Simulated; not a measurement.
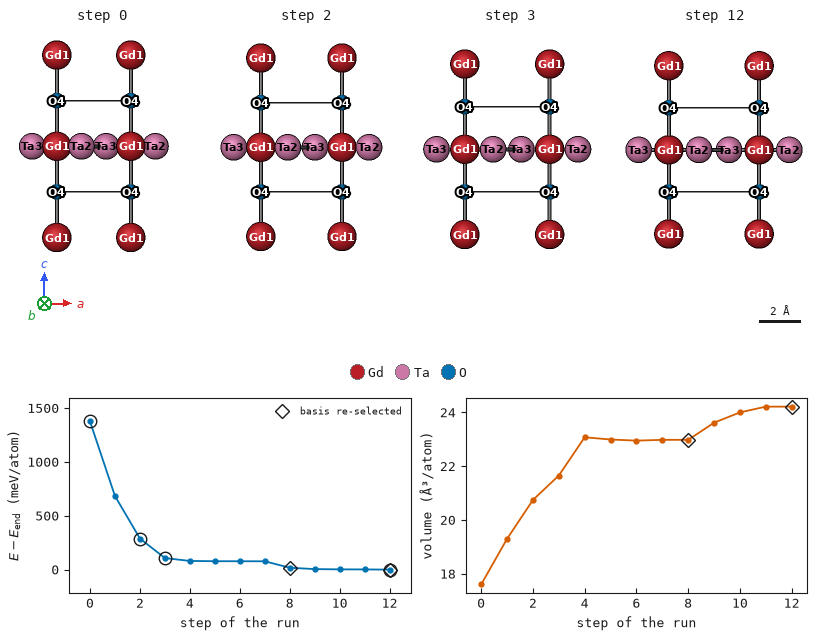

Frames of a relaxation of solid GdTa2O (a generated structure, set up in P6/mmm) (coarse preliminary run), marked on the history of the run. Style: ball-and-stick. Shown: the cell of the calculation, along the b axis.

Level of theory: DFT PBE, scalar-relativistic, plane waves, PAW.

The input:
```yaml
crystal:
  lattice:
    - [4.23793782, 0.0, 0.0]
    - [-2.11896891, 3.67016181, 0.0]
    - [0.0, 0.0, 4.5277454]
  atoms:
    - { symbol: Gd, position: [0.0, 0.0, 0.5], spin: 7.0 }
    - { symbol: Ta, position: [0.33333333, 0.66666667, 0.5] }
    - { symbol: Ta, position: [0.66666667, 0.33333333, 0.5] }
    - { symbol: O, position: [0.0, 0.0, 0.0] }
basis:
  ecutwfc: 420
kpoints:
  mp_grid: { grid: [6, 6, 4] }
hamiltonian:
  xc: pbe
scf:
  occupations: { method: gaussian, width: 0.1 }
  lower_state_search: "off"
output:
  forces: true
  stress: true
  eigenvalues: true
  populations: true
magnetization:
  spin_polarized: true
relax:
  adjacent_minimum: "off"
  f_tol: 0.04
  max_steps: 70
  cell: { stress_tol: 0.4 }
```

Command:
```bash
dft run input.yaml --threads 1 --pin off --max-ram 2560MiB --backend cpu --events-out ev --progress --plain --runs-dir out
```

> What happens along the run?

No atom moves by more than 0.005 Å relative to the cell. The volume changes by +37.5 %, with a = b 4.238 → 5.177 Å (+22.2 %), c 4.528 → 4.173 Å (−7.8 %). Near-neighbour distances that change, for instance: Ta2–Ta3 2.447 → 2.989 Å, Gd1–Ta2 2.447 → 2.989 Å, Gd1–O4 2.264 → 2.087 Å. The space group stays P6/mmm (No. 191). After 10 accepted moves (12 points after the start) the energy has fallen by 1376 meV per atom. All forces vanish by symmetry, so only the cell relaxes. The pressure goes from 53.80 to 0.07 GPa. The SCF was repeated twice at an unchanged geometry on a basis and grid sized afresh for the cell, which shifted the energy by 60.2 meV per atom at most. The run took 37 s on 1 thread of AMD EPYC 9R45 96-Core Processor (Zen 5) (shared host), peak memory 0.53 GiB. From step 0 to 2: volume +17.8 %, energy −1088 meV per atom. From step 2 to 3: volume +4.4 %, energy −181 meV per atom. From step 3 to 12: volume +11.8 %, energy −107 meV per atom.

```json
{"step": "0", "E − E(0), meV/atom": "0.00", "pressure, GPa": "53.80", "volume, Å³/atom": "17.606", "note": ""}
{"step": "1", "E − E(0), meV/atom": "-692.78", "pressure, GPa": "28.90", "volume, Å³/atom": "19.303", "note": ""}
{"step": "2", "E − E(0), meV/atom": "-1088.01", "pressure, GPa": "14.00", "volume, Å³/atom": "20.747", "note": ""}
{"step": "3", "E − E(0), meV/atom": "-1269.04", "pressure, GPa": "6.27", "volume, Å³/atom": "21.655", "note": ""}
{"step": "4", "E − E(0), meV/atom": "-1295.76", "pressure, GPa": "-0.22", "volume, Å³/atom": "23.077", "note": ""}
{"step": "5", "E − E(0), meV/atom": "-1298.21", "pressure, GPa": "0.01", "volume, Å³/atom": "22.995", "note": ""}
{"step": "6", "E − E(0), meV/atom": "-1298.66", "pressure, GPa": "0.08", "volume, Å³/atom": "22.953", "note": ""}
{"step": "7", "E − E(0), meV/atom": "-1298.91", "pressure, GPa": "0.00", "volume, Å³/atom": "22.982", "note": ""}
{"step": "8", "E − E(0), meV/atom": "-1359.09", "pressure, GPa": "2.97", "volume, Å³/atom": "22.982", "note": "same geometry, new basis"}
{"step": "9", "E − E(0), meV/atom": "-1371.47", "pressure, GPa": "1.09", "volume, Å³/atom": "23.620", "note": ""}
{"step": "10", "E − E(0), meV/atom": "-1374.00", "pressure, GPa": "0.24", "volume, Å³/atom": "24.003", "note": ""}
{"step": "11", "E − E(0), meV/atom": "-1374.71", "pressure, GPa": "0.06", "volume, Å³/atom": "24.217", "note": ""}
{"step": "12", "E − E(0), meV/atom": "-1376.43", "pressure, GPa": "0.07", "volume, Å³/atom": "24.217", "note": "same geometry, new basis"}
```
